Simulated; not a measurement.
## Run report: CH7BOSi, single-point calculation

The run: single-point calculation of CH7BOSi, SMILES OCB[SiH3]. Method and program: RKS wB97X-D/ANO-RCC-VTZP.

The geometry comes from this level: PBE0-D4/def2-TZVP.

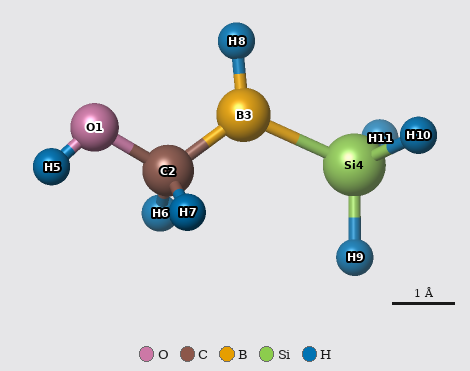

**Figure 1.** The input geometry (ball-and-stick view, seen at a tilt; atoms are numbered from 1 in the order of the input). Bond lengths as drawn: B–C 1.55 Å, B–H 1.20 Å, B–Si 2.02 Å, C–H 1.11 Å, C–O 1.41 Å, H–O 0.96 Å and H–Si 1.49 Å.

The input
```yaml
crystal:
  periodic: [false, false, false]
  atoms:
    - {symbol: O, position_ang: [-0.815837, 1.879742, -1.401239]}
    - {symbol: C, position_ang: [-0.395520, 1.119073, -0.290021]}
    - {symbol: B, position_ang: [0.013379, -0.336570, -0.618368]}
    - {symbol: Si, position_ang: [0.639563, -1.584435, 0.836878]}
    - {symbol: H, position_ang: [-1.047003, 2.762990, -1.104068]}
    - {symbol: H, position_ang: [-1.174874, 1.063286, 0.494858]}
    - {symbol: H, position_ang: [0.464190, 1.583468, 0.231091]}
    - {symbol: H, position_ang: [-0.041816, -0.734984, -1.745839]}
    - {symbol: H, position_ang: [0.674596, -0.959585, 2.190123]}
    - {symbol: H, position_ang: [2.010914, -2.079532, 0.524309]}
    - {symbol: H, position_ang: [-0.261993, -2.770552, 0.903075]}
basis:
  gaussian: {orbitals: ANO-RCC-VTZP, final_grid: {core_spheres: 8, valence_spheres: 7, degree: 23}}
hamiltonian: {xc: {name: wB97X-D}}
```

Hardware: 2 threads of Arm Neoverse V1, 23 GiB of memory available, shared host.

Launched with:
```bash
dft run in.yaml --threads 2 --pin off --events-out ev --progress --plain --max-ram 4352MiB
```

Log
```
Error: YAML parse error: error: line 17 column 19: hamiltonian.xc: no functional is named "wB97X-D"; the names, which are not case-sensitive, are SVWN5, SPW92, PBE, PBE0, PBEsol, revPBE, revPBE0, RPBE, rPW86-PBE, HSE06, wPBEh, LC-wPBE, HISS, HF, BLYP, B3LYP, B3LYP5, BHLYP, CAM-B3LYP, r2SCAN, r2SCANh, r2SCAN0, r2SCAN50, B97, wB97, wB97X, wB97X-V, B97M-V, wB97M-V, B2PLYP, B2GP-PLYP, PBE0-DH, PBE-QIDH
  --> <input>:17:19
   |
15 | basis:
16 |   gaussian: {orbitals: ANO-RCC-VTZP, final_grid: {core_spheres: 8, valence_spheres:…
17 | hamiltonian: {xc: {name: wB97X-D}}
   |                   ^ hamiltonian.xc: no functional is named "wB97X-D"; the names, which are not case-sensitive, are SVWN5, SPW92, PBE, PBE0, PBEsol, revPBE, revPBE0, RPBE, rPW86-PBE, HSE06, wPBEh, LC-wPBE, HISS, HF, BLYP, B3LYP, B3LYP5, BHLYP, CAM-B3LYP, r2SCAN, r2SCANh, r2SCAN0, r2SCAN50, B97, wB97, wB97X, wB97X-V, B97M-V, wB97M-V, B2PLYP, B2GP-PLYP, PBE0-DH, PBE-QIDH
```

Outcome

| quantity | value |
| --- | --- |
| outcome | refused by the program |

What went wrong

A setting was made wrong on purpose: method. The program refused the input: “YAML parse error: error: line 17 column 19: hamiltonian.xc: no functional is named "wB97X-D" …”

Timing: the run behind this (11 atoms in its input) lasted 0.05 s of wall time on 2 threads of Arm Neoverse V1. The machine was shared with other jobs. The program was a development build.
